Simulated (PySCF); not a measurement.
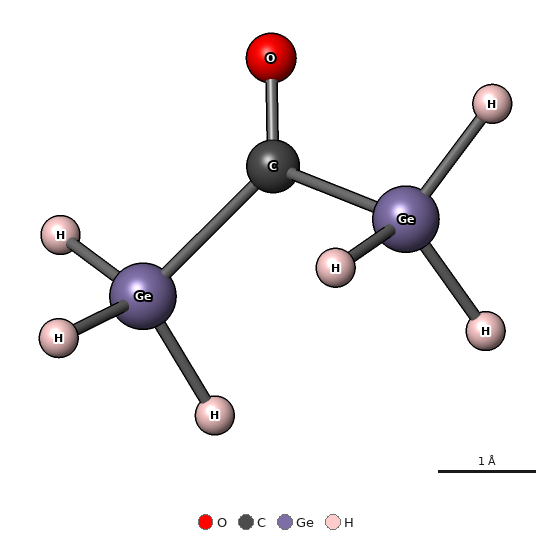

*The structure (ball-and-stick view, seen at a tilt). Sticks mark near contacts.*

CH₆Ge₂O: core-level calculation

CH₆Ge₂O, computed with delta-SCF UKS SCAN, pcX-2 on the ionised atom, pcseg-1 elsewhere, spin-free X2C (PySCF 2.14.0).

## Input file
```
{"job": {"kind": "xps"}, "charge": 0, "multiplicity": 1}
O      0.219962     2.249687    -0.204284
C      0.162376     1.048432    -0.199867
Ge    -1.607330     0.113809    -0.483555
Ge     1.839598    -0.044621     0.086198
H     -2.713557     1.159454    -0.679618
H     -1.488832    -0.799262    -1.719006
H     -1.898334    -0.769065     0.745347
H      2.107001    -0.873069    -1.185120
H      1.608589    -1.017020     1.259529
H      3.014361     0.898117     0.378215
```

The first line tells a small driver script what to run in PySCF; the rest is the geometry in Å.

Command:
```bash
OMP_NUM_THREADS=1 python <driver script> task.json out
```

## What the program printed
```
ground state, core basis on atom 0 (O), 143 functions
  cycle   1  E = -4304.73797094  |g| = 7.83e-01
  cycle   2  E = -4303.71277385  |g| = 2.29e+00
  cycle   3  E = -4304.84755516  |g| = 1.19e-01
  cycle   4  E = -4304.85023936  |g| = 5.67e-02
  cycle   5  E = -4304.85105465  |g| = 2.03e-02
  cycle   6  E = -4304.85116819  |g| = 8.09e-03
  cycle   7  E = -4304.85119799  |g| = 1.78e-03
  cycle   8  E = -4304.85119614  |g| = 1.82e-04
  E(ground) = -4305.11642495 Eh
hole in O 1s of atom 0
  cycle   1  E = -4284.22224946  |g| = 2.22e+00
  cycle   2  E = -4282.89464620  |g| = 2.45e+00
  cycle   3  E = -4284.68223564  |g| = 7.51e-01
  cycle   4  E = -4284.78199144  |g| = 6.92e-01
  cycle   5  E = -4285.06856383  |g| = 9.09e-02
  cycle   6  E = -4285.07268148  |g| = 3.52e-02
  cycle   7  E = -4285.07341723  |g| = 6.20e-03
  cycle   8  E = -4285.07344621  |g| = 1.57e-03
  cycle   9  E = -4285.07344746  |g| = 5.89e-04
  cycle  10  E = -4285.07344831  |g| = 2.18e-04
  E(ion) = -4285.33920065 Eh   <S^2> = 0.7684   hole on atom = 1.000   binding energy = 538.166 eV
ground state, core basis on atom 1 (C), 143 functions
  cycle   1  E = -4304.82770339  |g| = 8.15e-02
  cycle   2  E = -4304.82345578  |g| = 1.58e-01
  cycle   3  E = -4304.82816061  |g| = 3.30e-02
  cycle   4  E = -4304.82835917  |g| = 8.78e-03
  cycle   5  E = -4304.82838151  |g| = 1.14e-03
  cycle   6  E = -4304.82838595  |g| = 1.95e-04
  E(ground) = -4305.09563646 Eh
hole in C 1s of atom 1
  cycle   1  E = -4293.47806413  |g| = 1.50e+00
  cycle   2  E = -4290.83477034  |g| = 2.46e+00
  cycle   3  E = -4293.68061490  |g| = 8.08e-01
  cycle   4  E = -4293.80816316  |g| = 7.83e-01
  cycle   5  E = -4294.05261088  |g| = 1.91e-01
  cycle   6  E = -4294.06673801  |g| = 2.57e-02
  cycle   7  E = -4294.06739657  |g| = 1.27e-02
  cycle   8  E = -4294.06771283  |g| = 9.85e-03
  cycle   9  E = -4294.06803514  |g| = 5.96e-03
  cycle  10  E = -4294.06815082  |g| = 3.60e-03
  cycle  11  E = -4294.06815511  |g| = 1.03e-03
  cycle  12  E = -4294.06815658  |g| = 3.14e-04
  E(ion) = -4294.33356750 Eh   <S^2> = 0.8561   hole on atom = 1.000   binding energy = 292.851 eV
```

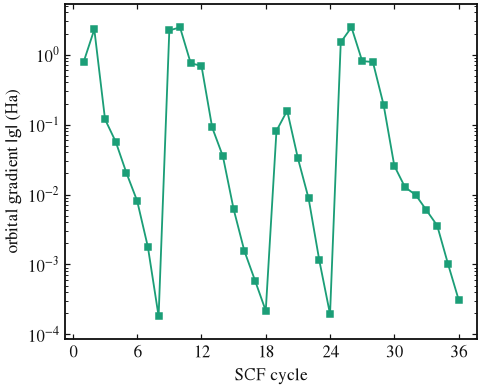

*Convergence of the self-consistent field: orbital gradient |g| against the SCF cycle.*

All cycles printed in the log are drawn one after another.

## Key numbers

| quantity | value |
| --- | --- |
| outcome | converged |
| hardware | 1 CPU thread, shared host |
| wall time | 11 s |
| peak memory | 0.42 GiB |

## Notes

The core-hole state is spin-contaminated.

Hardware used: one thread of Arm Neoverse V1. The machine was shared with other jobs.
